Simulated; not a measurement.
BNH3Cl2: geometry relaxation

System: BNH3Cl2, multiplicity 2.
Method: UKS PBE0/def2-SVP.

The input holds or restrains some coordinates. It belongs to a series of runs on one base structure; here: pulled along the bonds that form and break, towards end A. Figures and captions count atoms from 1; the log counts them from 0 in places.

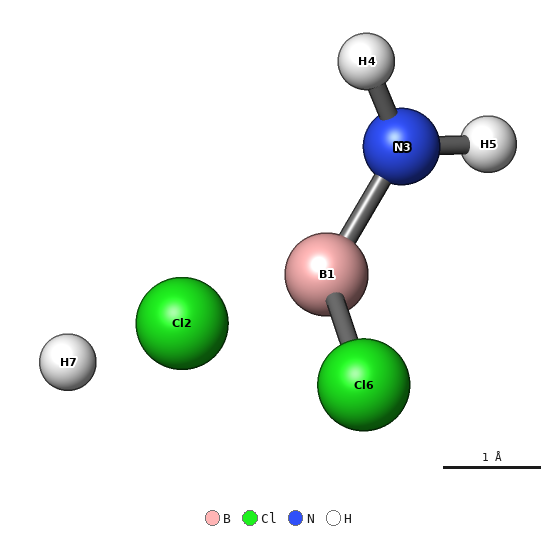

Figure 1. The structure as given in the input (ball-and-stick view, seen at a tilt; atoms are numbered from 1 in the order of the input). Bond lengths as drawn: B–Cl 1.86 Å, B–N 1.55 Å and H–N 1.06 Å.

### The input
```yaml
crystal:
  periodic: [false, false, false]
  atoms:
    - { symbol: B, position_ang: [0.0, 0.0, 0.0] }
    - { symbol: Cl, position_ang: [0.0, 0.0, 2.11] }
    - { symbol: "N", position_ang: [1.3423, 0.0, -0.775] }
    - { symbol: H, position_ang: [1.8089, -0.9179, -1.0268] }
    - { symbol: H, position_ang: [1.7937, 0.9179, -1.0532] }
    - { symbol: Cl, position_ang: [-1.6108, 0.0, -0.93] }
    - { symbol: H, position_ang: [0.0, 0.0, 3.78] }
magnetization:
  spin_polarized: true
  initial_magnetization: 1
basis:
  gaussian: { orbitals: def2-SVP }
hamiltonian:
  xc: pbe0
relax:
  f_tol: 0.15
  max_steps: 25
  restrain:
    - { distance: [1, 6], at: 2.57, k: 30.0 }
    - { distance: [0, 1], at: 1.86, k: 30.0 }
output:
  orbitals: {}
```

Launch command:
```bash
dft run input.yaml --threads 2 --pin off --max-ram 3072MiB --backend cpu --events-out ev --progress --plain --runs-dir out
```

### The program's output
```
The last accepted step is kept in [file] (removed where the run ends without a failure and the disk answers)
Engine: dft, x86_64-unknown-linux-gnu
Functional definition: PBE0
  parameter a = 0.25
  parameter kappa = 0.804
  parameter beta = 0.06672455060314922
  exchange = (1 - a)*pbe_x(kappa = kappa, mu = beta*pi^2/3) + a*exact_x
  correlation = pbe_c(beta = beta)
838 factors; integrals over basis functions are off by at most 2.5e-4 eV
mean field evaluation 1: about -27234.2192 eV, gradient 3.2e1 eV
mean field evaluation 2: about -27222.8513 eV, gradient 5.5e1 eV
mean field evaluation 4: about -27238.5077 eV, gradient 3.5e0 eV
mean field evaluation 8: about -27238.6227 eV, gradient 1.7e-1 eV
mean field evaluation 16: about -27238.6231 eV, gradient 1.9e-4 eV
mean field -27238.62310974 eV, -1001.0009362811 hartree, gradient 4.4e-5 eV, S^2 0.765714; 0 other end points of the search recorded, 0 dependent functions left out
the calculation of the forces begins
reference -27238.62313815 eV, -1001.0009373252 hartree; 25, 24 occupied and 54, 55 virtual orbitals, 838 factors
relax step   1: F+E_penalty+E_count = -27238.62310974 eV  Δ(F+E_penalty+E_count) = +0.000e0 eV  max|allowed force component| = 2.055e0 eV/Å  E_restraint = 13.08750000 eV  max|allowed force component, restraints' pulls added| = 3.648e1 eV/Å  Δτ_max = 0.0000 Å  (31 SCF iters, accepted)
  distance Cl 1 - H 6 = 1.6700 Å
  distance B 0 - Cl 1 = 2.1100 Å
these checks for a lower state are left out or cut short: starts, cluster_reference, orbital_swaps, neighbouring_geometries, increment
838 factors; integrals over basis functions are off by at most 4.5e-4 eV
mean field -27239.49911561 eV, -1001.0331289031 hartree, gradient 5.1e-5 eV, S^2 0.752515; 0 other end points of the search recorded, 0 dependent functions left out
[... from here on the field's lines of each further geometry are left out, up to the last ...]
relax step   2: F+E_penalty+E_count = -27239.49911561 eV  Δ(F+E_penalty+E_count) = -8.760e-1 eV  max|allowed force component| = 2.988e0 eV/Å  E_restraint = 4.31024635 eV  max|allowed force component, restraints' pulls added| = 2.100e1 eV/Å  Δτ_max = 0.1950 Å  (32 SCF iters, accepted)
relax step   3: F+E_penalty+E_count = -27240.14932672 eV  Δ(F+E_penalty+E_count) = -6.502e-1 eV  max|allowed force component| = 8.449e-1 eV/Å  E_restraint = 0.41525095 eV  max|allowed force component, restraints' pulls added| = 4.559e0 eV/Å  Δτ_max = 0.1952 Å  (31 SCF iters, accepted)
relax step   4: F+E_penalty+E_count = -27240.23261201 eV  Δ(F+E_penalty+E_count) = -8.329e-2 eV  max|allowed force component| = 1.065e0 eV/Å  E_restraint = 0.02796409 eV  max|allowed force component, restraints' pulls added| = 7.864e-1 eV/Å  Δτ_max = 0.1600 Å  (30 SCF iters, accepted)
relax step   5: F+E_penalty+E_count = -27240.34476173 eV  Δ(F+E_penalty+E_count) = -1.121e-1 eV  max|allowed force component| = 1.174e0 eV/Å  E_restraint = 0.01800983 eV  max|allowed force component, restraints' pulls added| = 8.195e-1 eV/Å  Δτ_max = 0.2000 Å  (29 SCF iters, accepted)
relax step   6: F+E_penalty+E_count = -27240.58841962 eV  Δ(F+E_penalty+E_count) = -2.437e-1 eV  max|allowed force component| = 1.246e0 eV/Å  E_restraint = 0.01683259 eV  max|allowed force component, restraints' pulls added| = 9.905e-1 eV/Å  Δτ_max = 0.1993 Å  (30 SCF iters, accepted)
relax step   7: F+E_penalty+E_count = -27240.76173483 eV  Δ(F+E_penalty+E_count) = -1.733e-1 eV  max|allowed force component| = 1.729e0 eV/Å  E_restraint = 0.01582274 eV  max|allowed force component, restraints' pulls added| = 1.729e0 eV/Å  Δτ_max = 0.1952 Å  (30 SCF iters, accepted)
relax step   8: F+E_penalty+E_count = -27241.10150068 eV  Δ(F+E_penalty+E_count) = -3.398e-1 eV  max|allowed force component| = 1.261e0 eV/Å  E_restraint = 0.01847793 eV  max|allowed force component, restraints' pulls added| = 7.458e-1 eV/Å  Δτ_max = 0.1999 Å  (30 SCF iters, accepted)
relax step   9: F+E_penalty+E_count = -27241.23167078 eV  Δ(F+E_penalty+E_count) = -1.302e-1 eV  max|allowed force component| = 1.181e0 eV/Å  E_restraint = 0.01823325 eV  max|allowed force component, restraints' pulls added| = 1.637e-1 eV/Å  Δτ_max = 0.2000 Å  (31 SCF iters, accepted)
the calculation of the forces begins
reference -27241.23656738 eV, -1001.0969790779 hartree; 25, 24 occupied and 54, 55 virtual orbitals, 838 factors
relax step  10: F+E_penalty+E_count = -27241.23653943 eV  Δ(F+E_penalty+E_count) = -4.869e-3 eV  max|allowed force component| = 1.145e0 eV/Å  E_restraint = 0.01845743 eV  max|allowed force component, restraints' pulls added| = 1.703e-2 eV/Å  Δτ_max = 0.0509 Å  (31 SCF iters, accepted)
  distance Cl 1 - H 6 = 2.5755 Å
  distance B 0 - Cl 1 = 1.8253 Å
838 factors; integrals over basis functions are off by at most 5.5e-4 eV
mean field evaluation 96: about -27241.2365 eV, gradient 1.0e-3 eV
```

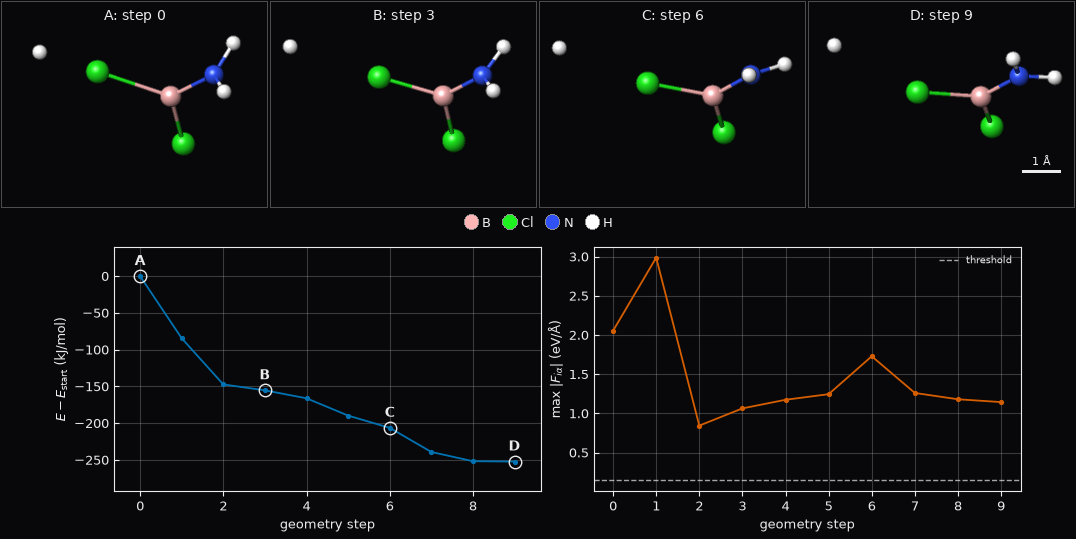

Figure 2. Frames of the restrained relaxation (ball-and-stick view, seen at a tilt) above the curves, on which the letters mark them (the first geometry is step 0 here and step 1 in the log).

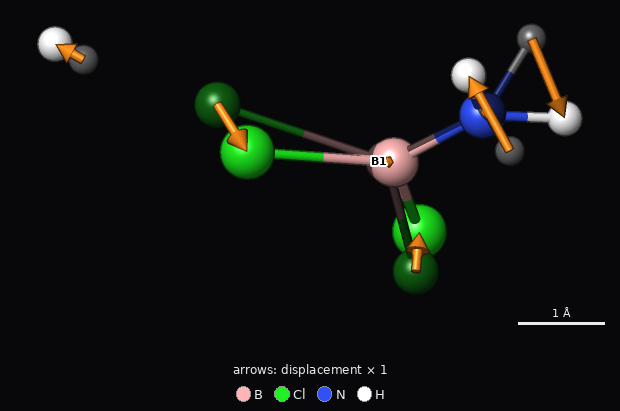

Figure 3. Start (faint) and end (solid) with the displacements as orange arrows, at true length (ball-and-stick view, seen at a tilt). The two geometries are laid on each other by the best rigid fit. The largest moves after the best rigid fit, 1.01 Å, are those of H4 and H5. Largest moves by element: H 1.01 Å, Cl 0.73 Å, B 0.10 Å, N 0.08 Å. Among the contacts that change: B1–Cl2 2.110 → 1.825 Å, B1–N3 1.550 → 1.385 Å, B1–Cl6 1.860 → 1.758 Å, N3–H4 1.060 → 1.012 Å. Among the angles that change: H4–N3–H5 120.0° → 115.4°, B1–N3–H4 120.0° → 122.4°. After 9 geometry steps the energy has fallen by 252.2 kJ/mol. Largest force component: 2.1 eV/Å at the start, 1.1 eV/Å at the end. (Atoms are counted from 1 in the order of the input.)

```
mean field -27241.23653943 eV, -1001.0969780508 hartree, gradient 1.1e-5 eV, S^2 0.750276; 1 other end points of the search recorded, 0 dependent functions left out
the calculation of the forces begins
reference -27241.23656738 eV, -1001.0969790779 hartree; 25, 24 occupied and 54, 55 virtual orbitals, 838 factors
Total energy: -27241.23656738 eV, -1001.0969790779 hartree
Atom 0 at     0.051377     0.005561    -0.075614 Å, force    -0.018985    -0.350028     0.993088 eV/Å
Atom 1 at    -0.011870    -0.596738     1.646342 Å, force     0.032677     0.301700    -1.144962 eV/Å
Atom 2 at     1.260494    -0.001492    -0.750176 Å, force    -0.000647    -0.001429     0.006449 eV/Å
Atom 3 at     2.116403    -0.332763    -0.324602 Å, force    -0.014549     0.005407     0.001138 eV/Å
Atom 4 at     1.348518     0.324562    -1.703407 Å, force     0.008264     0.000531    -0.014915 eV/Å
Atom 5 at    -1.425533     0.583048    -0.834929 Å, force    -0.008226     0.003811    -0.003608 eV/Å
Atom 6 at    -0.005289     0.017822     4.147386 Å, force     0.001467     0.040009     0.162812 eV/Å
Dipole moment:     0.532630     0.020425    -0.406216 e Å
```

### Trajectory as extended XYZ (Å, eV, eV/Å), 10 frames, from step=1 to step=10
```
7
Properties=species:S:1:pos:R:3:forces:R:3 step=1 energy=-27238.62311
B     0.0000    0.0000    0.0000    1.8248  -0.0095  -1.7841
Cl    0.0000    0.0000    2.1100   -0.1716  -0.0121  -1.9794
N     1.3423    0.0000   -0.7750   -2.0548   0.0022   1.2578
H     1.8089   -0.9179   -1.0268   -0.6974   1.8816   0.4503
H     1.7937    0.9179   -1.0532   -0.6849  -1.8797   0.4695
Cl   -1.6108    0.0000   -0.9300    1.7706   0.0146   1.4114
H     0.0000    0.0000    3.7800    0.0134   0.0029   0.1745
7
Properties=species:S:1:pos:R:3:forces:R:3 step=2 energy=-27239.49912
B     0.0148   -0.0001   -0.0137    1.3984   0.0007  -0.5250
Cl   -0.0020   -0.0002    1.9150   -0.1954  -0.0121  -2.9875
N     1.3278    0.0000   -0.7661   -1.5678  -0.0013   0.9249
H     1.8006   -0.9001   -1.0212   -0.5994   1.4844   0.3656
H     1.7855    0.9001   -1.0476   -0.5961  -1.4838   0.3725
Cl   -1.5927    0.0002   -0.9149    1.5591   0.0118   1.2098
H     0.0001    0.0000    3.9534    0.0012   0.0004   0.6397
7
Properties=species:S:1:pos:R:3:forces:R:3 step=3 energy=-27240.14933
B     0.0328    0.0001   -0.0542    0.6924  -0.0030  -0.7288
Cl   -0.0081   -0.0006    1.7199   -0.1741  -0.0143  -0.4483
N     1.3093    0.0000   -0.7590   -0.5550   0.0033   0.1190
H     1.7888   -0.8758   -1.0142   -0.3642   0.8446   0.1945
H     1.7734    0.8758   -1.0411   -0.3708  -0.8449   0.1757
Cl   -1.5625    0.0005   -0.8936    0.7711   0.0141   0.4113
H     0.0005    0.0001    4.1471    0.0005   0.0001   0.2766
7
Properties=species:S:1:pos:R:3:forces:R:3 step=4 energy=-27240.23261
B     0.0613    0.0001   -0.0799    0.1644   0.0137   0.5054
Cl   -0.0399   -0.0077    1.7341    0.0368  -0.0483  -1.0647
N     1.3065    0.0001   -0.7748   -0.1256   0.0864   0.2254
H     1.7783   -0.8562   -1.0377    0.0196   0.1185   0.0683
H     1.7346    0.8544   -1.1159   -0.1113  -0.2147  -0.0302
Cl   -1.4890    0.0146   -0.9267    0.0150   0.0442   0.1287
H    -0.0176   -0.0053    4.3061    0.0010   0.0002   0.1671
7
Properties=species:S:1:pos:R:3:forces:R:3 step=5 energy=-27240.34476
B     0.0628    0.0198   -0.0914    0.0738  -0.1447   0.8296
Cl   -0.0438   -0.0727    1.7299    0.0876  -0.1648  -1.1743
N     1.3087    0.0068   -0.7686    0.2718   0.1595  -0.1802
H     1.8672   -0.8476   -0.8598   -0.0943   0.7015   0.3313
H     1.6441    0.8253   -1.2919   -0.3712  -0.8195   0.0132
Cl   -1.4900    0.1027   -0.9228    0.0306   0.2655   0.0204
H    -0.0148   -0.0343    4.3095    0.0016   0.0026   0.1600
7
Properties=species:S:1:pos:R:3:forces:R:3 step=6 energy=-27240.58842
B     0.0656    0.0043   -0.0948    0.0486   0.0797   0.9114
Cl   -0.0431   -0.1466    1.7255    0.1335  -0.2832  -1.2460
N     1.3101    0.0119   -0.7612    0.0631   0.1272  -0.2602
H     1.9554   -0.7820   -0.7061   -0.0580   0.7936   0.2912
H     1.5407    0.7485   -1.4440   -0.3199  -0.9905   0.1477
Cl   -1.4793    0.2133   -0.9223    0.1309   0.2667  -0.0002
H    -0.0153   -0.0493    4.3078    0.0018   0.0064   0.1561
7
Properties=species:S:1:pos:R:3:forces:R:3 step=7 energy=-27240.76174
B     0.0677    0.0128   -0.0946   -0.0155   0.0418   0.8949
Cl   -0.0368   -0.2313    1.7164    0.1479  -0.2086  -1.2913
N     1.3083    0.0193   -0.7555    0.5125   0.0888  -0.8988
H     2.0342   -0.7113   -0.5451   -0.7982   1.5837  -0.2137
H     1.4478    0.6609   -1.5917   -0.1726  -1.7292   1.2961
Cl   -1.4729    0.3141   -0.9187    0.3242   0.2130   0.0568
H    -0.0141   -0.0646    4.2942    0.0019   0.0104   0.1561
7
Properties=species:S:1:pos:R:3:forces:R:3 step=8 energy=-27241.10150
B     0.0638    0.0026   -0.0858   -0.1130  -0.1541   1.0293
Cl   -0.0151   -0.4280    1.6885    0.0917   0.0119  -1.2613
N     1.2798    0.0080   -0.7583    0.3451   0.0085  -0.4326
H     2.0853   -0.5477   -0.4456   -0.4137   0.7063  -0.1091
H     1.3846    0.5238   -1.6451   -0.0315  -0.7458   0.5744
Cl   -1.4434    0.4501   -0.8862    0.1209   0.1474   0.0425
H    -0.0208   -0.0087    4.2377    0.0006   0.0257   0.1567
7
Properties=species:S:1:pos:R:3:forces:R:3 step=9 energy=-27241.23167
B     0.0599    0.0018   -0.0721   -0.0695  -0.3242   0.9970
Cl   -0.0050   -0.5824    1.6564    0.0614   0.2607  -1.1808
N     1.2646   -0.0020   -0.7550    0.1187  -0.0277  -0.0177
H     2.1217   -0.3729   -0.3555   -0.1637   0.1343  -0.0565
H     1.3423    0.3653   -1.6970    0.0252  -0.1068   0.0812
Cl   -1.4242    0.5668   -0.8320    0.0283   0.0244   0.0145
H    -0.0252    0.0236    4.1601   -0.0003   0.0392   0.1622
7
Properties=species:S:1:pos:R:3:forces:R:3 step=10 energy=-27241.23654
B     0.0514    0.0056   -0.0756   -0.0190  -0.3500   0.9931
Cl   -0.0119   -0.5967    1.6463    0.0327   0.3017  -1.1450
N     1.2605   -0.0015   -0.7502   -0.0006  -0.0014   0.0064
H     2.1164   -0.3328   -0.3246   -0.0145   0.0054   0.0011
H     1.3485    0.3246   -1.7034    0.0083   0.0005  -0.0149
Cl   -1.4255    0.5830   -0.8349   -0.0082   0.0038  -0.0036
H    -0.0053    0.0178    4.1474    0.0015   0.0400   0.1628
```

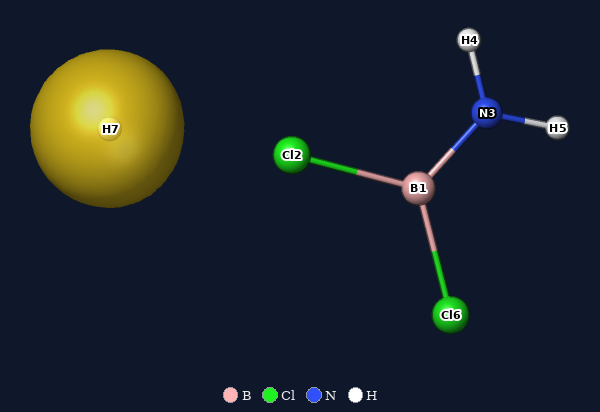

Figure 4. Isosurface of the spin density at +0.04 e/Å³ (yellow), seen face on. The unpaired spin (1 electron) lies mostly on H7 (about 0.9), in electrons by Hirshfeld's partition.

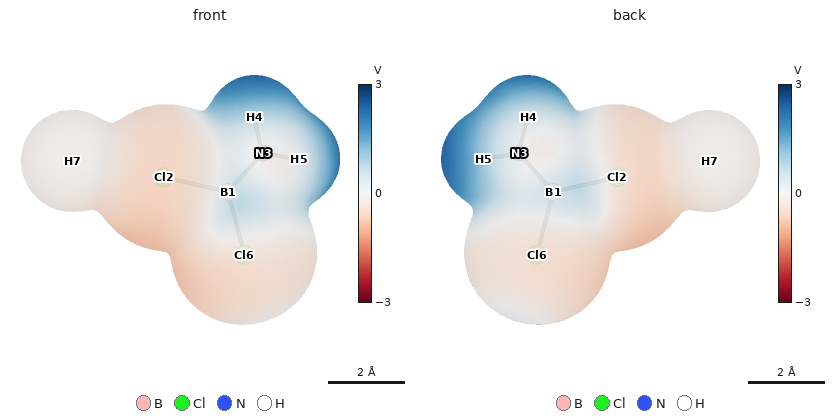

Figure 5. The molecular electrostatic potential painted on the density surface at 0.002 e/bohr³, seen face on and from behind; the colour scale runs from red (negative) to blue (positive).

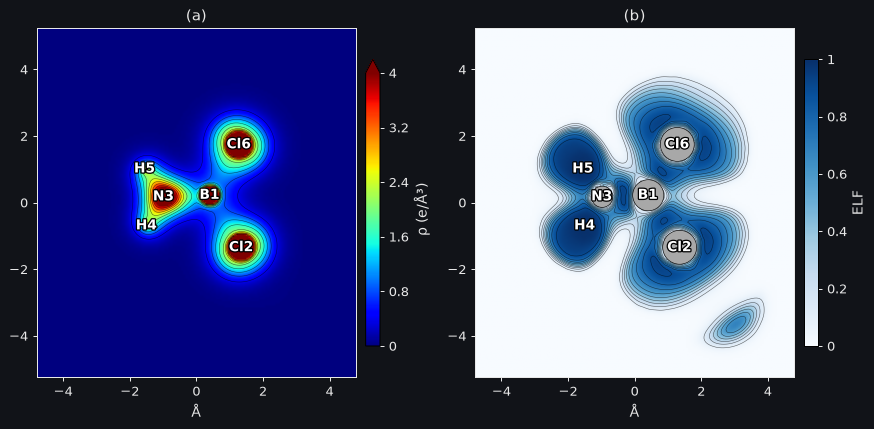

Figure 6. (a) electron density; (b) ELF on the plane of atoms Cl2, B1 and Cl6. Grey discs, where drawn, cover atomic cores. Atoms in the plane: B, Cl, N and H. B–Cl (1.76 Å): ρ is about 1.3 e/Å³ halfway; the ELF peaks at about 0.90 between the atoms (a shared but strongly polarised pair).

### Key numbers

- outcome: converged under the restraints of the input
- total energy: −27241.2366 eV
- mean-field energy: −27241.2366 eV
- ⟨S²⟩: 0.750
- largest force (length of the vector) at the end, held atoms and coordinates included: 1.184 eV/Å
- hardware: 2 threads of Intel Xeon (Granite Rapids), 32 GiB of memory available, shared host
- wall time: 16 s (CPU time 30 s)
- peak memory: 0.23 GiB
